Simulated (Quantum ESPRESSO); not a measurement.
## TaCuS$_{2}$: projected density-of-states run (part 1 of 3)

- system: TaCuS$_{2}$ (R-3m, 4 atoms in the cell)
- method: Kohn-Sham DFT of a periodic cell, PBE, DFT+U, JTH 2.0 PBE, no spin polarisation (Quantum ESPRESSO 7.5)

The structure was built on a prototype by a generator; it need not be a known phase.

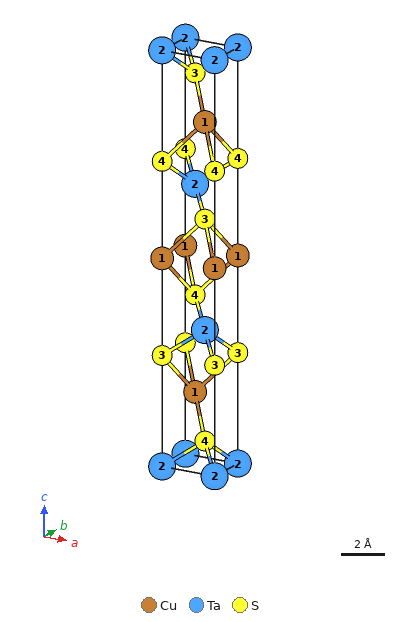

The input geometry (ball-and-stick view of the cell 3 times as large as that of the calculation, set on its symmetry axes, seen slightly off an axis; atoms are numbered from 1 in the order of the input). Near neighbours in the crystal (not all of them lie inside the picture): Cu has 6 S at 2.92 Å; Ta has 6 S at 2.51 Å; S has 3 Cu at 2.92 Å and 3 Ta at 2.51 Å.

Input file:
```
&CONTROL
  calculation = 'scf'
  prefix = 'pwscf'
  outdir = './tmp'
  pseudo_dir = './pseudo'
  tprnfor = .true.
  disk_io = 'low'
/
&SYSTEM
  ibrav = 0
  nat = 4
  ntyp = 3
  ecutwfc = 36
  ecutrho = 216
  nbnd = 34
  occupations = 'smearing'
  smearing = 'gaussian'
  degauss = 0.00367493
  nosym = .true.
/
&ELECTRONS
  conv_thr = 1d-06
  electron_maxstep = 100
  mixing_beta = 0.3
  mixing_ndim = 12
  startingpot = 'file'
  mixing_fixed_ns = 12
/
ATOMIC_SPECIES
Cu    63.5460 Cu.GGA_PBE-JTH.UPF
Ta   180.9479 Ta.GGA_PBE-JTH.UPF
S     32.0600 S.GGA_PBE-JTH.UPF
CELL_PARAMETERS angstrom
   1.8379937100    1.0611661600    6.6726185300
  -1.8379937100    1.0611661600    6.6726185300
   0.0000000000   -2.1223323200    6.6726185300
ATOMIC_POSITIONS crystal
Cu     0.5000000000    0.5000000000    0.5000000000
Ta     0.0000000000    0.0000000000    0.0000000000
S      0.2667000000    0.2667000000    0.2667000000
S      0.7333000000    0.7333000000    0.7333000000
K_POINTS automatic
4 4 4 0 0 0
HUBBARD {ortho-atomic}
U Ta-5d 3.0
```

File nscf.in:
```
&CONTROL
  calculation = 'nscf'
  prefix = 'pwscf'
  outdir = './tmp'
  pseudo_dir = './pseudo'
  disk_io = 'low'
/
&SYSTEM
  ibrav = 0
  nat = 4
  ntyp = 3
  ecutwfc = 36
  ecutrho = 216
  nbnd = 34
  occupations = 'tetrahedra_opt'
  nosym = .true.
/
&ELECTRONS
  conv_thr = 1d-08
  electron_maxstep = 100
  mixing_beta = 0.3
  mixing_ndim = 12
  startingpot = 'file'
  mixing_fixed_ns = 12
/
ATOMIC_SPECIES
Cu    63.5460 Cu.GGA_PBE-JTH.UPF
Ta   180.9479 Ta.GGA_PBE-JTH.UPF
S     32.0600 S.GGA_PBE-JTH.UPF
CELL_PARAMETERS angstrom
   1.8379937100    1.0611661600    6.6726185300
  -1.8379937100    1.0611661600    6.6726185300
   0.0000000000   -2.1223323200    6.6726185300
ATOMIC_POSITIONS crystal
Cu     0.5000000000    0.5000000000    0.5000000000
Ta     0.0000000000    0.0000000000    0.0000000000
S      0.2667000000    0.2667000000    0.2667000000
S      0.7333000000    0.7333000000    0.7333000000
K_POINTS automatic
6 6 6 0 0 0
HUBBARD {ortho-atomic}
U Ta-5d 3.0
```

File projwfc.in:
```
&PROJWFC
  prefix = 'pwscf'
  outdir = './tmp'
  filpdos = 'p'
  Emin = -4
  Emax = 21
  DeltaE = 0.05
/
```

File start.in:
```
&CONTROL
  calculation = 'scf'
  prefix = 'pwscf'
  outdir = './tmp'
  pseudo_dir = './pseudo'
  disk_io = 'nowf'
/
&SYSTEM
  ibrav = 0
  nat = 4
  ntyp = 3
  ecutwfc = 36
  ecutrho = 216
  nbnd = 34
  occupations = 'smearing'
  smearing = 'gaussian'
  degauss = 0.00367493
  nosym = .true.
/
&ELECTRONS
  conv_thr = 1d-06
  electron_maxstep = 1
  mixing_beta = 0.3
  mixing_ndim = 12
  scf_must_converge = .false.
/
ATOMIC_SPECIES
Cu    63.5460 Cu.GGA_PBE-JTH.UPF
Ta   180.9479 Ta.GGA_PBE-JTH.UPF
S     32.0600 S.GGA_PBE-JTH.UPF
CELL_PARAMETERS angstrom
   1.8379937100    1.0611661600    6.6726185300
  -1.8379937100    1.0611661600    6.6726185300
   0.0000000000   -2.1223323200    6.6726185300
ATOMIC_POSITIONS crystal
Cu     0.5000000000    0.5000000000    0.5000000000
Ta     0.0000000000    0.0000000000    0.0000000000
S      0.2667000000    0.2667000000    0.2667000000
S      0.7333000000    0.7333000000    0.7333000000
K_POINTS automatic
4 4 4 0 0 0
HUBBARD {ortho-atomic}
U Ta-5d 3.0
```

Hardware: 1 thread of Arm Neoverse V1, 24 GiB of memory available, shared host.

Launched with:
```bash
OMP_NUM_THREADS=1 pw.x -in start.in > start.out
cp occup.txt tmp/pwscf.save/occup.txt
OMP_NUM_THREADS=1 pw.x -in pw.in > pw.out
OMP_NUM_THREADS=1 pw.x -in nscf.in > nscf.out
OMP_NUM_THREADS=1 projwfc.x -in projwfc.in > projwfc.out
```

Log:
```
This program is part of the open-source Quantum ESPRESSO suite
     for quantum simulation of materials; please cite
         "P. Giannozzi et al., J. Phys.:Condens. Matter 21 395502 (2009);
         "P. Giannozzi et al., J. Phys.:Condens. Matter 29 465901 (2017);
         "P. Giannozzi et al., J. Chem. Phys. 152 154105 (2020);
          URL
     in publications or presentations arising from this work. More details at

     file Cu.GGA_PBE-JTH.UPF: wavefunction(s)  3S 3P 0P 3D 0D renormalized
     file Ta.GGA_PBE-JTH.UPF: wavefunction(s)  5S 6S 5P 6P 5D 0D renormalized
     file S.GGA_PBE-JTH.UPF: wavefunction(s)  3S 0S 3P 0P renormalized

     G-vector sticks info
     --------------------
     sticks:   dense  smooth     PW     G-vecs:    dense   smooth      PW
     Sum        1523    1029    329                28211    15409    2811

     Using Slab Decomposition

     bravais-lattice index     =            0
     lattice parameter (alat)  =      13.2319  a.u.
     unit-cell volume          =     526.9526 (a.u.)^3
     number of atoms/cell      =            4
     number of atomic types    =            3
     number of electrons       =        44.00
     number of Kohn-Sham states=           34
     kinetic-energy cutoff     =      36.0000  Ry
     charge density cutoff     =     216.0000  Ry
     scf convergence threshold =      1.0E-06
     mixing beta               =       0.3000
     number of iterations used =           12  plain     mixing
     Exchange-correlation= SLA PW PBX PBC
                           (   1   4   3   4   0   0   0)
     Hubbard projectors: ortho-atomic
     Hubbard parameters of DFT+U (Dudarev formulation) in eV:
     U(Ta-5d) =  3.0000

     Internal variables: lda_plus_u =T, lda_plus_u_kind = 0

     Internal variables: orbital_resolved =F, hub_pot_fix =F, apply_U = F

     celldm(1)=  13.231880  celldm(2)=   0.000000  celldm(3)=   0.000000
     celldm(4)=   0.000000  celldm(5)=   0.000000  celldm(6)=   0.000000

     crystal axes: (cart. coord. in units of alat)
               a(1) = (   0.262495   0.151552   0.952958 )
               a(2) = (  -0.262495   0.151552   0.952958 )
               a(3) = (   0.000000  -0.303103   0.952958 )

     reciprocal axes: (cart. coord. in units 2 pi/alat)
               b(1) = (  1.904797  1.099735  0.349788 )
               b(2) = ( -1.904797  1.099735  0.349788 )
               b(3) = (  0.000000 -2.199470  0.349788 )

     PseudoPot. # 1 for Cu read from file:
     Cu.GGA_PBE-JTH.UPF
     Pseudo is Projector augmented-wave + core cor, Zval = 19.0
     Generated using ATOMPAW code
     Shape of augmentation charge: SINC**2
     Using radial grid of 1047 points,  6 beta functions with:
                l(1) =   0
                l(2) =   0
                l(3) =   1
                l(4) =   1
                l(5) =   2
                l(6) =   2
     Q(r) pseudized with 0 coefficients

     PseudoPot. # 2 for Ta read from file:
     Ta.GGA_PBE-JTH.UPF
     Pseudo is Projector augmented-wave + core cor, Zval = 13.0
     Generated using ATOMPAW code
     Shape of augmentation charge: SINC**2
     Using radial grid of 1120 points,  6 beta functions with:
                l(1) =   0
                l(2) =   0
                l(3) =   1
                l(4) =   1
                l(5) =   2
                l(6) =   2
     Q(r) pseudized with 0 coefficients

     PseudoPot. # 3 for S  read from file:
     S.GGA_PBE-JTH.UPF
     Pseudo is Projector augmented-wave + core cor, Zval =  6.0
     Generated using ATOMPAW code
     Shape of augmentation charge: SINC**2
     Using radial grid of  999 points,  4 beta functions with:
                l(1) =   0
                l(2) =   0
                l(3) =   1
                l(4) =   1
     Q(r) pseudized with 0 coefficients

     atomic species   valence    mass     pseudopotential
     Cu               19.00    63.54600     Cu( 1.00)
     Ta               13.00   180.94790     Ta( 1.00)
     S                 6.00    32.06000     S ( 1.00)

     No symmetry found

   Cartesian axes

     site n.     atom                  positions (alat units)
         1        Cu     tau(   1) = (   0.0000000   0.0000000   1.4294365  )
         2        Ta     tau(   2) = (   0.0000000   0.0000000   0.0000000  )
         3        S      tau(   3) = (  -0.0000000   0.0000000   0.7624615  )
         4        S      tau(   4) = (  -0.0000000   0.0000000   2.0964116  )

     number of k points=    36  Gaussian smearing, width (Ry)=  0.0037
                       cart. coord. in units 2pi/alat
        k(    1) = (   0.0000000   0.0000000   0.0000000), wk =   0.0312500
        k(    2) = (   0.0000000  -0.5498675   0.0874470), wk =   0.0625000
        k(    3) = (   0.0000000   1.0997350  -0.1748941), wk =   0.0312500
        k(    4) = (  -0.4761992   0.2749337   0.0874470), wk =   0.0625000
        k(    5) = (  -0.4761992  -0.2749337   0.1748941), wk =   0.0625000
        k(    6) = (  -0.4761992   1.3746687  -0.0874470), wk =   0.0625000
        k(    7) = (  -0.4761992   0.8248012   0.0000000), wk =   0.0625000
        k(    8) = (   0.9523984  -0.5498675  -0.1748941), wk =   0.0312500
        k(    9) = (   0.9523984  -1.0997350  -0.0874470), wk =   0.0625000
        k(   10) = (   0.9523984   0.5498675  -0.3497882), wk =   0.0312500
        k(   11) = (   0.4761992   0.2749337   0.0874470), wk =   0.0625000
        k(   12) = (   0.4761992  -0.2749337   0.1748941), wk =   0.0625000
        k(   13) = (   0.4761992   1.3746687  -0.0874470), wk =   0.0625000
        k(   14) = (   0.4761992   0.8248012   0.0000000), wk =   0.0625000
        k(   15) = (   0.0000000   0.5498675   0.1748941), wk =   0.0625000
        k(   16) = (   0.0000000   0.0000000   0.2623411), wk =   0.0625000
        k(   17) = (   0.0000000   1.6496024   0.0000000), wk =   0.0625000
        k(   18) = (   0.0000000   1.0997350   0.0874470), wk =   0.0625000
        k(   19) = (   1.4285976  -0.2749337  -0.0874470), wk =   0.0625000
        k(   20) = (   1.4285976  -0.8248012   0.0000000), wk =   0.0625000
        k(   21) = (   1.4285976   0.8248012  -0.2623411), wk =   0.0625000
        k(   22) = (   1.4285976   0.2749337  -0.1748941), wk =   0.0625000
        k(   23) = (   0.9523984   0.0000000   0.0000000), wk =   0.0625000
        k(   24) = (   0.9523984  -0.5498675   0.0874470), wk =   0.0625000
        k(   25) = (   0.9523984   1.0997350  -0.1748941), wk =   0.0625000
        k(   26) = (   0.9523984   0.5498675  -0.0874470), wk =   0.0625000
        k(   27) = (  -0.9523984  -0.5498675  -0.1748941), wk =   0.0312500
        k(   28) = (  -0.9523984  -1.0997350  -0.0874470), wk =   0.0625000
        k(   29) = (  -0.9523984   0.5498675  -0.3497882), wk =   0.0312500
        k(   30) = (  -1.4285976  -0.2749337  -0.0874470), wk =   0.0625000
        k(   31) = (  -1.4285976  -0.8248012   0.0000000), wk =   0.0625000
        k(   32) = (  -1.4285976   0.8248012  -0.2623411), wk =   0.0625000
        k(   33) = (  -1.4285976   0.2749337  -0.1748941), wk =   0.0625000
        k(   34) = (   0.0000000  -1.0997350  -0.3497882), wk =   0.0312500
        k(   35) = (   0.0000000  -1.6496024  -0.2623411), wk =   0.0625000
        k(   36) = (   0.0000000   0.0000000  -0.5246823), wk =   0.0312500

     Dense  grid:    28211 G-vectors     FFT dimensions: (  64,  64,  64)

     Smooth grid:    15409 G-vectors     FFT dimensions: (  54,  54,  54)

     Check: negative core charge=   -0.000015

     The initial density is read from file :
     ./tmp/pwscf.save/charge-density

     negative rho (up, down):  1.260E-01 0.000E+00
     Number of Hubbard iterations with fixed ns = 12

     STARTING HUBBARD OCCUPATIONS:

     =================== HUBBARD OCCUPATIONS ===================
     ------------------------ ATOM    2 ------------------------
     Tr[ns(  2)] =   1.99980
     eigenvalues:
      -0.000 -0.000  0.000  0.000  1.000
     eigenvectors (columns):
      -0.061 -0.832  0.441  0.080 -0.320
      -0.148 -0.402 -0.618  0.553  0.360
      -0.688  0.252  0.497  0.388  0.255
      -0.660  0.014 -0.421 -0.272 -0.559
      -0.256 -0.286  0.002 -0.681  0.624
     occupation matrix ns (before diag.):
       0.103 -0.115 -0.082  0.179 -0.200
      -0.115  0.130  0.092 -0.201  0.225
      -0.082  0.092  0.065 -0.143  0.159
       0.179 -0.201 -0.143  0.313 -0.349
      -0.200  0.225  0.159 -0.349  0.390

     Number of occupied Hubbard levels =    1.9998

     Atomic wfc used for Hubbard projectors are orthogonalized

     Starting wfcs are   52 randomized atomic wfcs

     Self-consistent Calculation

     iteration #  1     ecut=    36.00 Ry     beta= 0.30
     Davidson diagonalization with overlap
     c_bands:  3 eigenvalues not converged
     c_bands:  1 eigenvalues not converged
     c_bands:  1 eigenvalues not converged
     c_bands:  3 eigenvalues not converged
     c_bands:  1 eigenvalues not converged
     c_bands:  1 eigenvalues not converged
     c_bands:  3 eigenvalues not converged
     c_bands:  1 eigenvalues not converged
     c_bands:  1 eigenvalues not converged
     c_bands:  1 eigenvalues not converged
     c_bands:  1 eigenvalues not converged
     c_bands:  1 eigenvalues not converged
     c_bands:  1 eigenvalues not converged
     c_bands:  1 eigenvalues not converged
     c_bands:  1 eigenvalues not converged
     ethr =  1.00E-05,  avg # of iterations = 17.3

     =================== HUBBARD OCCUPATIONS ===================
     ------------------------ ATOM    2 ------------------------
     Tr[ns(  2)] =   1.64359
     eigenvalues:
       0.076  0.090  0.134  0.227  0.296
     eigenvectors (columns):
       0.000  0.831  0.518 -0.008 -0.201
       0.218  0.283 -0.396 -0.826  0.183
       0.507 -0.171  0.528 -0.032  0.659
       0.767 -0.149 -0.004  0.014 -0.625
       0.329  0.421 -0.544  0.563  0.319
     occupation matrix ns (before diag.):
       0.110 -0.016 -0.015  0.026 -0.026
      -0.016  0.197  0.018 -0.027 -0.043
      -0.015  0.018  0.188 -0.090  0.026
       0.026 -0.027 -0.090  0.162 -0.043
      -0.026 -0.043  0.026 -0.043  0.166

     Number of occupied Hubbard levels =    1.6436

     RESET ns to initial values (iter <= mixing_fixed_ns)

     negative rho (up, down):  1.203E-01 0.000E+00

     total energy              =   -1341.95816587 Ry
     estimated scf accuracy    <      13.46224063 Ry

     iteration #  2     ecut=    36.00 Ry     beta= 0.30
     Davidson diagonalization with overlap
     ethr =  1.00E-02,  avg # of iterations =  3.5

     RESET ns to initial values (iter <= mixing_fixed_ns)

     negative rho (up, down):  1.209E-01 0.000E+00

     total energy              =   -1335.14513086 Ry
     estimated scf accuracy    <      76.99761595 Ry

     iteration #  3     ecut=    36.00 Ry     beta= 0.30
     Davidson diagonalization with overlap
     ethr =  1.00E-02,  avg # of iterations =  2.0

     RESET ns to initial values (iter <= mixing_fixed_ns)

     negative rho (up, down):  1.208E-01 0.000E+00

     total energy              =   -1346.92032019 Ry
     estimated scf accuracy    <       3.97327066 Ry

     iteration #  4     ecut=    36.00 Ry     beta= 0.30
     Davidson diagonalization with overlap
     ethr =  9.03E-03,  avg # of iterations =  1.0

     RESET ns to initial values (iter <= mixing_fixed_ns)

     negative rho (up, down):  1.203E-01 0.000E+00

     total energy              =   -1345.85409079 Ry
     estimated scf accuracy    <       2.53829294 Ry

     iteration #  5     ecut=    36.00 Ry     beta= 0.30
     Davidson diagonalization with overlap
     ethr =  5.77E-03,  avg # of iterations =  2.0

     RESET ns to initial values (iter <= mixing_fixed_ns)

     negative rho (up, down):  1.202E-01 0.000E+00

     total energy              =   -1346.27528224 Ry
     estimated scf accuracy    <       0.03177888 Ry

     iteration #  6     ecut=    36.00 Ry     beta= 0.30
     Davidson diagonalization with overlap
     ethr =  7.22E-05,  avg # of iterations =  5.2

     RESET ns to initial values (iter <= mixing_fixed_ns)

     negative rho (up, down):  1.204E-01 0.000E+00

     total energy              =   -1346.28895435 Ry
     estimated scf accuracy    <       0.01912669 Ry

     iteration #  7     ecut=    36.00 Ry     beta= 0.30
     Davidson diagonalization with overlap
     ethr =  4.35E-05,  avg # of iterations =  3.0

     RESET ns to initial values (iter <= mixing_fixed_ns)

     negative rho (up, down):  1.202E-01 0.000E+00

     total energy              =   -1346.29349595 Ry
     estimated scf accuracy    <       0.32746296 Ry

     iteration #  8     ecut=    36.00 Ry     beta= 0.30
     Davidson diagonalization with overlap
     ethr =  4.35E-05,  avg # of iterations =  2.0

     RESET ns to initial values (iter <= mixing_fixed_ns)

     negative rho (up, down):  1.202E-01 0.000E+00

     total energy              =   -1346.30034830 Ry
     estimated scf accuracy    <       0.13594125 Ry

     iteration #  9     ecut=    36.00 Ry     beta= 0.30
     Davidson diagonalization with overlap
     ethr =  4.35E-05,  avg # of iterations =  1.0

     RESET ns to initial values (iter <= mixing_fixed_ns)

     negative rho (up, down):  1.202E-01 0.000E+00

     total energy              =   -1346.27653658 Ry
     estimated scf accuracy    <       0.13251609 Ry

     iteration # 10     ecut=    36.00 Ry     beta= 0.30
     Davidson diagonalization with overlap
     ethr =  4.35E-05,  avg # of iterations =  2.0

     RESET ns to initial values (iter <= mixing_fixed_ns)

     negative rho (up, down):  1.202E-01 0.000E+00

     total energy              =   -1346.26482072 Ry
     estimated scf accuracy    <       0.04383015 Ry

[... 42 further cycles ...]
     iteration # 53     ecut=    36.00 Ry     beta= 0.30
     Davidson diagonalization with overlap
     ethr =  4.73E-06,  avg # of iterations =  1.1

     negative rho (up, down):  1.189E-01 0.000E+00

     total energy              =   -1346.40698263 Ry
     estimated scf accuracy    <       0.03309524 Ry

     iteration # 54     ecut=    36.00 Ry     beta= 0.30
     Davidson diagonalization with overlap
     ethr =  4.73E-06,  avg # of iterations =  1.0

     negative rho (up, down):  1.189E-01 0.000E+00

     total energy              =   -1346.40172829 Ry
     estimated scf accuracy    <       0.03098606 Ry

     iteration # 55     ecut=    36.00 Ry     beta= 0.30
     Davidson diagonalization with overlap
     ethr =  4.73E-06,  avg # of iterations =  2.6

     negative rho (up, down):  1.190E-01 0.000E+00

     total energy              =   -1346.40308794 Ry
     estimated scf accuracy    <       0.00412249 Ry

     iteration # 56     ecut=    36.00 Ry     beta= 0.30
     Davidson diagonalization with overlap
     ethr =  4.73E-06,  avg # of iterations =  1.1

     negative rho (up, down):  1.190E-01 0.000E+00

     total energy              =   -1346.40301144 Ry
     estimated scf accuracy    <       0.00119943 Ry

     iteration # 57     ecut=    36.00 Ry     beta= 0.30
     Davidson diagonalization with overlap
     ethr =  2.73E-06,  avg # of iterations =  1.8

     negative rho (up, down):  1.190E-01 0.000E+00

     total energy              =   -1346.40311367 Ry
     estimated scf accuracy    <       0.00019947 Ry

     iteration # 58     ecut=    36.00 Ry     beta= 0.30
     Davidson diagonalization with overlap
     ethr =  4.53E-07,  avg # of iterations =  2.0

     negative rho (up, down):  1.190E-01 0.000E+00

     total energy              =   -1346.40309479 Ry
     estimated scf accuracy    <       0.00037078 Ry

     iteration # 59     ecut=    36.00 Ry     beta= 0.30
     Davidson diagonalization with overlap
     ethr =  4.53E-07,  avg # of iterations =  1.1

     negative rho (up, down):  1.190E-01 0.000E+00

     total energy              =   -1346.40303206 Ry
     estimated scf accuracy    <       0.00011250 Ry

     iteration # 60     ecut=    36.00 Ry     beta= 0.30
     Davidson diagonalization with overlap
     ethr =  2.56E-07,  avg # of iterations =  2.8

     negative rho (up, down):  1.190E-01 0.000E+00

     total energy              =   -1346.40307809 Ry
     estimated scf accuracy    <       0.00001424 Ry

     iteration # 61     ecut=    36.00 Ry     beta= 0.30
     Davidson diagonalization with overlap
     ethr =  3.24E-08,  avg # of iterations =  2.0

     negative rho (up, down):  1.190E-01 0.000E+00

     total energy              =   -1346.40308036 Ry
     estimated scf accuracy    <       0.00000247 Ry
```

The Quantum ESPRESSO run behind this (4 atoms in its input) needed 24 min (wall time) on one thread of Arm Neoverse V1. The machine was shared with other jobs, which can slow a run.
